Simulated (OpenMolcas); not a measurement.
# A workflow on AlH (SMILES [AlH])

Aim: a single-point energy (UHF/6-311G), then a single-point energy (CASSCF(2,2)/6-311G), then the energy (CASPT2(2,2)/6-311G), then the energy (SC-NEVPT2(2,2)/6-311G), then a single-point energy (MRCI(2,2)/6-311G) of AlH. 

The results are computed with OpenMolcas 26.06.

## Step 1: Starting point

AlH: 2 atoms, total charge 0, spin state singlet. As SMILES, `[AlH]`. The Al1–H2 distance was set to 4.034 Å, away from the relaxed value.

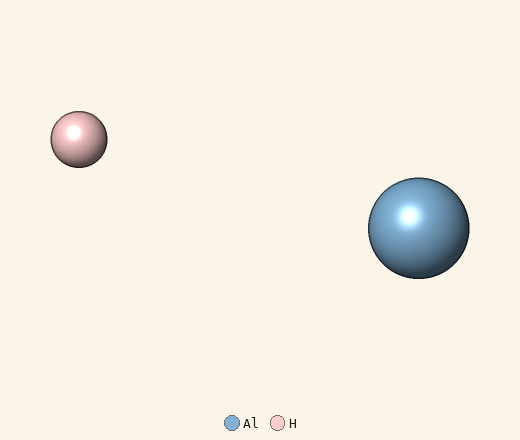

The structure, seen from a chosen angle (aluminium light blue, hydrogen pink).

## Step 2: A single-point energy at UHF/6-311G (run 1)

Contents of geom.xyz:

```xyz
2

Al     0.000000     0.000000    -2.420230
H      0.000000     0.000000     1.613470
```

Contents of step1.input:

```
&GATEWAY
  BasLib = $CurrDir
  Coord = geom.xyz
  Basis = 6-311G
  Group = NoSym

&SEWARD

&SCF
  UHF
  Scramble = 0.25
  PrOrbitals = 1 1
```

The basis set 6-311G is read from a file made from the Basis Set Exchange's data (not shown).

On the command line:

```sh
$ export MOLCAS_MEM=1860
$ pymolcas step1.input > step1.log
```

The log of the run, cut to the lines that bear on the results:

```text
--- Start Module: gateway ---
[...]
--- Stop Module: gateway /rc=_RC_ALL_IS_WELL_ ---
--- Start Module: seward ---
[...]
      Basis functions           24
--- Stop Module: seward /rc=_RC_ALL_IS_WELL_ ---
--- Start Module: scf ---
[...]
       Convergence after  35 Iterations
[...]
::    Total SCF energy                               -242.3708408043
[...]
      Total spin, S                                     0.6044467315
[...]
      Total electronic charge=   14.000000
      Total            charge=   -0.000000
[...]
      Dipole Moment (debye):
      Origin of the operator (angstrom)=    0.0000    0.0000   -2.2750
                   X=  5.4171E-07               Y= -2.2507E-07               Z= -2.5485E-01           Total=  2.5485E-01
      Quadrupole Moment (debye*angstrom):
[...]
--- Stop Module: scf /rc=_RC_ALL_IS_WELL_ ---
[...]
```

Wall time 1.9 s (1 thread of Arm Neoverse V2, shared host); peak memory 0.37 GiB.

## Step 3: A single-point energy at CASSCF(2,2)/6-311G (run 2)

geom.xyz is that of step 2.

Contents of step2.inp:

```
* AlH CASSCF

&GATEWAY
  BASLIB=$CurrDir
  COORD=geom.xyz
  BASIS=6-311G
  GROUP=NoSym

&SEWARD

&RASSCF
  FILEORB=$CurrDir/step1.UnaOrb
  SPIN=1
  NACTEL=2 0 0
  INACTIVE=6
  RAS2=2
  ORBLISTING=Nothing
  ORBAPPEAR=Compact
```

The basis set 6-311G is read from a file made from the Basis Set Exchange's data (not shown).

On the command line:

```sh
$ export MOLCAS_MEM=1860
$ pymolcas step2.inp > step2.log
```

The log of the run, cut to the lines that bear on the results:

```text
--- Start Module: gateway ---
[...]
--- Stop Module: gateway /rc=_RC_ALL_IS_WELL_ ---
--- Start Module: seward ---
[...]
      Basis functions           24
--- Stop Module: seward /rc=_RC_ALL_IS_WELL_ ---
--- Start Module: rasscf ---
[...]
      Number of active orbitals                  2
[...]
      Spin quantum number                      0.0
[...]
      Active orbitals                            2
[...]
      Number of CSFs                             3
[...]
      Number of root(s) required                 1
[...]
      Convergence after 10 iterations
[...]
      printout of CI-coefficients larger than  0.05 for root  1
      energy=    -242.374521
      conf/sym  11     Coeff  Weight
             1  20  -0.83238 0.69286
             3  02   0.55421 0.30714
      Natural orbitals and occupation numbers for root  1
      sym 1:   1.385713   0.614287
      ************************************************************************************************************************
      *                                                    Final results                                                     *
[...]
::    RASSCF root number  1 Total energy:   -242.37452058
[...]
      Total electronic charge=   14.000000
      Total            charge=   -0.000000
[...]
      Dipole Moment (debye):
      Origin of the operator (angstrom)=    0.0000    0.0000   -2.2750
                   X=  2.4609E-04               Y=  6.5976E-05               Z= -1.0272E+00           Total=  1.0272E+00
      Quadrupole Moment (debye*angstrom):
[...]
--- Stop Module: rasscf /rc=_RC_ALL_IS_WELL_ ---
[...]
```

It took 1.6 s on 1 thread of Arm Neoverse V2, shared host; peak memory 0.37 GiB.

## Step 4: A single-point energy at CASPT2(2,2)/6-311G (run 3)

geom.xyz is that of step 3.

Contents of step3.input:

```
* AlH CASPT2
>>> EXPORT MOLCAS_PRINT=2
&GATEWAY
BasLib = $CurrDir
Coord = geom.xyz
Basis = 6-311G
Group = NoSym
&SEWARD
&RASSCF
FileOrb = $CurrDir/step2.RasOrb
Spin = 1
Nactel = 2 0 0
Inactive = 6
Ras2 = 2
OrbListing = Nothing
OrbAppear = Compact
&CASPT2
Imaginary = 0.1
Frozen = 5
```

The basis set 6-311G is read from a file made from the Basis Set Exchange's data (not shown).

On the command line:

```sh
$ export MOLCAS_MEM=1860
$ pymolcas step3.input > step3.log
```

The log of the run, cut to the lines that bear on the results:

```text
--- Start Module: gateway ---
[...]
--- Stop Module: gateway /rc=_RC_ALL_IS_WELL_ ---
[...]
      Basis functions           24
[...]
--- Start Module: rasscf ---
[...]
      Number of active orbitals                  2
[...]
      Spin quantum number                      0.0
[...]
      Active orbitals                            2
[...]
      Number of CSFs                             3
[...]
      Number of root(s) required                 1
[...]
      Convergence after  4 iterations
[...]
      printout of CI-coefficients larger than  0.05 for root  1
      energy=    -242.374521
      conf/sym  11     Coeff  Weight
             1  20  -0.83239 0.69288
             3  02   0.55418 0.30712
      Natural orbitals and occupation numbers for root  1
      sym 1:   1.385758   0.614242
      ************************************************************************************************************************
      *                                                    Final results                                                     *
[...]
::    RASSCF root number  1 Total energy:   -242.37452059
[...]
      Total electronic charge=   14.000000
      Total            charge=   -0.000000
[...]
      Dipole Moment (debye):
      Origin of the operator (angstrom)=    0.0000    0.0000   -2.2750
                   X=  2.3836E-04               Y=  6.3957E-05               Z= -1.0279E+00           Total=  1.0279E+00
      Quadrupole Moment (debye*angstrom):
[...]
--- Stop Module: rasscf /rc=_RC_ALL_IS_WELL_ ---
--- Start Module: caspt2 ---
[...]
 ###    WARNING: User changed nr of frozen orbitals.                         ###
 ###############################################################################
[...]
      E2 (Variational):          -0.0191029912
      Total energy:            -242.3936235799
[...]
      Reference weight:           0.98297
[...]
::    CASPT2 Root  1     Total energy:   -242.39362358
[...]
--- Stop Module: caspt2 /rc=_RC_ALL_IS_WELL_ ---
[...]
```

Wall time 1.5 s (1 thread of Arm Neoverse V2, shared host); peak memory 0.37 GiB.

## Step 5: A single-point energy at SC-NEVPT2(2,2)/6-311G (run 4)

geom.xyz is that of step 4.

Contents of step4.inp:

```
* AlH NEVPT2
&GATEWAY
BasLib = $CurrDir
Coord = geom.xyz
Basis = 6-311G
Group = NoSym
&SEWARD
&RASSCF
FileOrb = $CurrDir/step2.RasOrb
Spin = 1
Nactel = 2 0 0
Inactive = 6
Ras2 = 2
OrbListing = Nothing
OrbAppear = Compact
&CASPT2
SC-NEVPT2
Frozen = 5
```

The basis set 6-311G is read from a file made from the Basis Set Exchange's data (not shown).

On the command line:

```sh
$ export MOLCAS_MEM=1860
$ pymolcas step4.inp > step4.log
```

The log of the run, cut to the lines that bear on the results:

```text
--- Start Module: gateway ---
[...]
--- Stop Module: gateway /rc=_RC_ALL_IS_WELL_ ---
[...]
      Basis functions           24
[...]
--- Start Module: rasscf ---
[...]
      Number of active orbitals                  2
[...]
      Spin quantum number                      0.0
[...]
      Active orbitals                            2
[...]
      Number of CSFs                             3
[...]
      Number of root(s) required                 1
[...]
      Convergence after  4 iterations
[...]
      printout of CI-coefficients larger than  0.05 for root  1
      energy=    -242.374521
      conf/sym  11     Coeff  Weight
             1  20  -0.83239 0.69288
             3  02   0.55418 0.30712
      Natural orbitals and occupation numbers for root  1
      sym 1:   1.385758   0.614242
      ************************************************************************************************************************
      *                                                    Final results                                                     *
[...]
::    RASSCF root number  1 Total energy:   -242.37452059
[...]
      Total electronic charge=   14.000000
      Total            charge=   -0.000000
[...]
      Dipole Moment (debye):
      Origin of the operator (angstrom)=    0.0000    0.0000   -2.2750
                   X=  2.3836E-04               Y=  6.3957E-05               Z= -1.0279E+00           Total=  1.0279E+00
      Quadrupole Moment (debye*angstrom):
[...]
--- Stop Module: rasscf /rc=_RC_ALL_IS_WELL_ ---
--- Start Module: caspt2 ---
[...]
 ###    WARNING: User changed nr of frozen orbitals.                         ###
 ###############################################################################
[...]
      E2 (Variational):          -0.0188663196
[...]
      E2 (Variational):          -0.0188598756
      Total energy:            -242.3933804643
[...]
      Reference weight:           0.98320
[...]
::    SC-NEVPT2 Root  1     Total energy:   -242.39338046
[...]
--- Stop Module: caspt2 /rc=_RC_ALL_IS_WELL_ ---
[...]
```

Run time: 1.5 s. Hardware: 1 thread of Arm Neoverse V2, shared host; peak memory 0.37 GiB.

## Step 6: The energy at MRCI(2,2)/6-311G (run 5)

geom.xyz is that of step 5.

Contents of step5.input:

```
>>> EXPORT MOLCAS_PRINT=2

&gateway
  baslib=$CurrDir
  coord=geom.xyz
  basis=6-311G
  group=NoSym

&seward

&rasscf
  fileorb=$CurrDir/step2.RasOrb
  spin=1
  nactel=2 0 0
  inactive=6
  ras2=2
  orblisting=Nothing
  orbappear=Compact

&motra
  lumorb
  frozen=5

&guga
  electrons=4
  spin=1
  inactive=1
  active=2
  ciall=1

&mrci
  sdci
```

The basis set 6-311G is read from a file made from the Basis Set Exchange's data (not shown).

On the command line:

```sh
$ export MOLCAS_MEM=1860
$ pymolcas step5.input > step5.log
```

The log of the run, cut to the lines that bear on the results:

```text
--- Start Module: gateway ---
[...]
--- Stop Module: gateway /rc=_RC_ALL_IS_WELL_ ---
[...]
      Basis functions           24
[...]
      Number of active orbitals                  2
[...]
      Spin quantum number                      0.0
[...]
      Active orbitals                            2
[...]
      Number of CSFs                             3
[...]
      Number of root(s) required                 1
[...]
      Convergence after  4 iterations
[...]
      printout of CI-coefficients larger than  0.05 for root  1
      energy=    -242.374521
      conf/sym  11     Coeff  Weight
             1  20  -0.83239 0.69288
             3  02   0.55418 0.30712
      Natural orbitals and occupation numbers for root  1
      sym 1:   1.385758   0.614242
      ************************************************************************************************************************
      *                                                    Final results                                                     *
[...]
::    RASSCF root number  1 Total energy:   -242.37452059
[...]
      Dipole Moment (debye):
      Origin of the operator (angstrom)=    0.0000    0.0000   -2.2750
                   X=  2.3836E-04               Y=  6.3957E-05               Z= -1.0279E+00           Total=  1.0279E+00
      Quadrupole Moment (debye*angstrom):
[...]
      *** WARNING: Default frozen orbitals is overwritten by user input.
      *** Default values:   2
[...]
--- Start Module: guga ---
[...]
--- Stop Module: guga /rc=_RC_ALL_IS_WELL_ ---
--- Start Module: mrci ---
[...]
       (But an ACPF correction will be computed)
       USE THE DEFAULT ACPF G-VALUE GFAC=  0.50000000000000000
[...]
                      CI ENERGY:  -242.40605149
[...]
                ACPF CORRECTION:    -0.00081205
[...]
      Total electronic charge=   14.000000
      Total            charge=    0.000000
[...]
     ACPF CORRECTION:     -0.00081205
[...]
  CI State   1     Total energy:   -242.40605149     QDav:     -0.00166703     QACPF:     -0.00081205
[...]
--- Stop Module: mrci /rc=_RC_ALL_IS_WELL_ ---
[...]
```

It took 1.6 s on 1 thread of Arm Neoverse V2, shared host; peak memory 0.37 GiB.

## Step 7: What came out

| quantity | value |
| --- | --- |
| run 1, UHF/6-311G: total energy | -242.37084 Eh |
| run 1, UHF/6-311G: dipole moment | 0.25 D |
| run 1, UHF/6-311G: HOMO energy | -5.74 eV |
| run 1, UHF/6-311G: LUMO energy | 0.38 eV |
| run 1, UHF/6-311G: HOMO–LUMO gap | 6.12 eV |
| run 1, UHF/6-311G: ⟨S²⟩ | 0.970 |
| run 2, CASSCF(2,2)/6-311G: total energy | -242.37452 Eh |
| run 2, CASSCF(2,2)/6-311G: dipole moment (CASSCF density) | 1.03 D |
| run 3, CASPT2(2,2)/6-311G: total energy | -242.39362 Eh |
| run 3, CASPT2(2,2)/6-311G: dipole moment (CASSCF density) | 1.03 D |
| run 4, SC-NEVPT2(2,2)/6-311G: total energy | -242.39338 Eh |
| run 4, SC-NEVPT2(2,2)/6-311G: dipole moment (CASSCF density) | 1.03 D |
| run 5, MRCI(2,2)/6-311G: total energy | -242.40605 Eh |
| run 5, MRCI(2,2)/6-311G: dipole moment (CASSCF density) | 1.03 D |

In words: ⟨S²⟩ (run 1, UHF/6-311G) is 0.97 where a pure singlet has 0.00: the reference is spin-contaminated.
